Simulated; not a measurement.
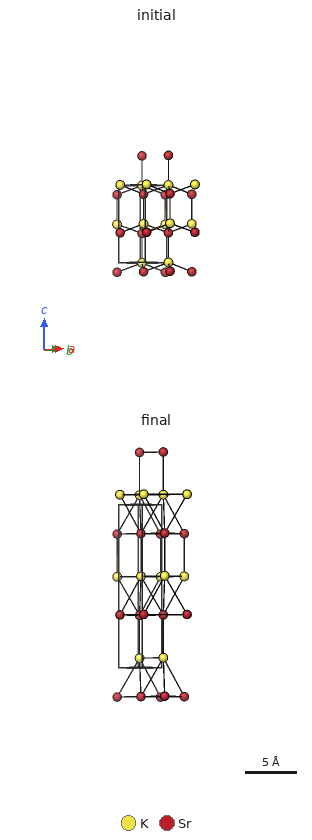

The structure of crystalline KSr (built on the wurtzite_186 type) (coarse preliminary run) before (top) and after (bottom) a relaxation, at one scale.

A ball-and-stick model of the cell of the calculation, repeated 2 × 1 × 1 with one cell outlined, seen from a free direction.

Case: wurtzite type (P6_3mc, No. 186).

Theory: DFT PBE, scalar-relativistic, plane waves, PAW. Settings: plane-wave cutoff 420 eV; k-point mesh 6 × 6 × 2; occupations gaussian; smearing width 0.1 eV; no spin polarisation; cell and atoms relaxed; force threshold 0.04 eV/Å; at most 70 steps.

### Describe what moved and what it gained.

After 29 accepted moves (33 points after the start) the energy has fallen by 1374 meV per atom. Largest force component: 0.26 eV/Å at the start, 0.0054 eV/Å at the end. Pressure: 6.60 GPa at the start and 0.00 GPa at the end. The line search rejected the trial step at point 15 of the run, counted from 0. At 3 points the geometry stayed and the basis and grid were re-selected for the new cell (energy shift of 176 meV per atom at most each time). The largest moves relative to the cell, 0.97 Å, are those of K and Sr atoms. Largest moves by element: Sr 0.97 Å, K 0.97 Å. The drawn cell changes as follows: a = b 4.789 → 4.295 Å (−10.3 %), c 7.669 → 16.130 Å (+110.3 %); the volume changes by +69.2 %. Some distances before and after: K–Sr 2.909 → 4.566 Å, K–Sr 2.930 → 4.231 Å, K–K 4.789 → 4.295 Å, Sr–Sr 4.789 → 4.295 Å. Among the angles between lasting bonds that change: K–Sr–K 110.8° → 56.1°, Sr–K–Sr 110.8° → 56.1°, K–Sr–K 108.1° → 147.1°. The space group stays P6_3mc (No. 186). Cost: 2.9 min on 1 thread of Arm Neoverse V1 (shared host), peak memory 0.4 GiB.

Limits of the set-up: the k-point mesh may be coarse for a cell with partly filled bands.
